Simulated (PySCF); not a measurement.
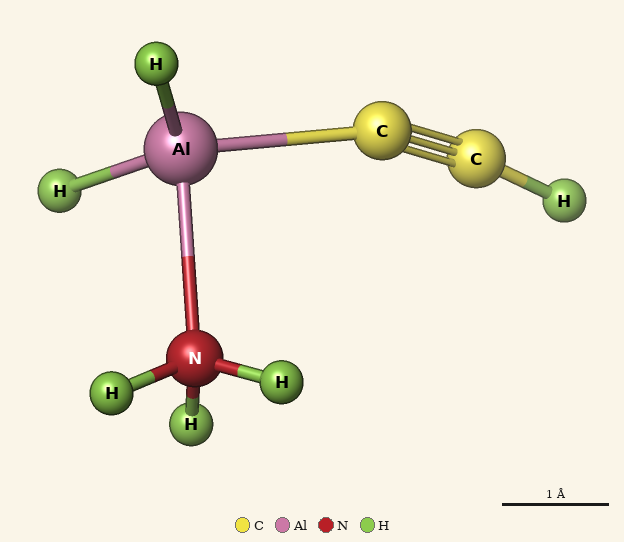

The picture shows a molecular structure as a ball-and-stick model. Multiple sticks mark multiple bonds (one Kekulé form).

Geometry: a frame of a GFN2-xTB molecular-dynamics simulation, not a minimum.

Which formula does it have?

Answer. C2H6AlN, 10 atoms: 2 carbon, 6 hydrogen, 1 aluminium and 1 nitrogen.

Count the bonded pairs by element.

Answer. 3 N–H, 2 Al–H, 1 C–C, 1 C–Al, 1 Al–N, 1 C–H.

Name functional groups in it.

Answer. Among them: alkyne.

Timing: the PBE0/pcSseg-1 NMR shielding run behind this (10 atoms in its input) took 15 s of wall time on one thread (processor not recorded).
